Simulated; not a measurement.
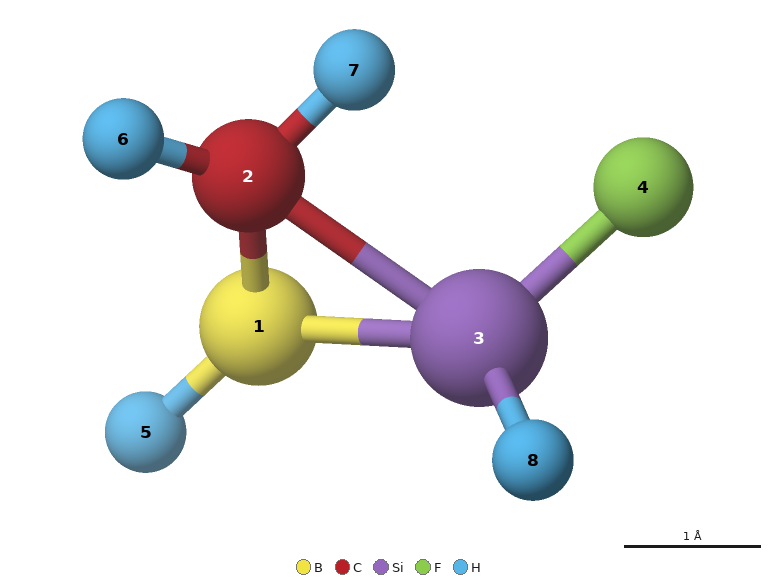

Computed geometry: PBE-D4/def2-SVP optimisation. No frequency run is at hand to confirm it as a minimum.

Give these bond angles: B1–C2–Si3, B1–C2–H6, B1–Si3–C2, B1–Si3–F4, B1–Si3–H8, C2–B1–Si3, C2–B1–H5, C2–Si3–F4, Si3–B1–H5, Si3–C2–H6, F4–Si3–H8, H6–C2–H7.

| angle | degrees |
| --- | --- |
| B1–C2–Si3 | 61.9 |
| B1–C2–H6 | 123.7 |
| B1–Si3–C2 | 43.8 |
| B1–Si3–F4 | 125.0 |
| B1–Si3–H8 | 130.1 |
| C2–B1–Si3 | 74.3 |
| C2–B1–H5 | 131.6 |
| C2–Si3–F4 | 102.4 |
| Si3–B1–H5 | 136.8 |
| Si3–C2–H6 | 145.5 |
| F4–Si3–H8 | 104.2 |
| H6–C2–H7 | 110.2 |

Time and hardware: the calculation behind this (8 atoms in its input) needed 56 s of wall time on 2 threads of Intel Xeon Platinum 8259CL. The host was shared, and the program was a development build.
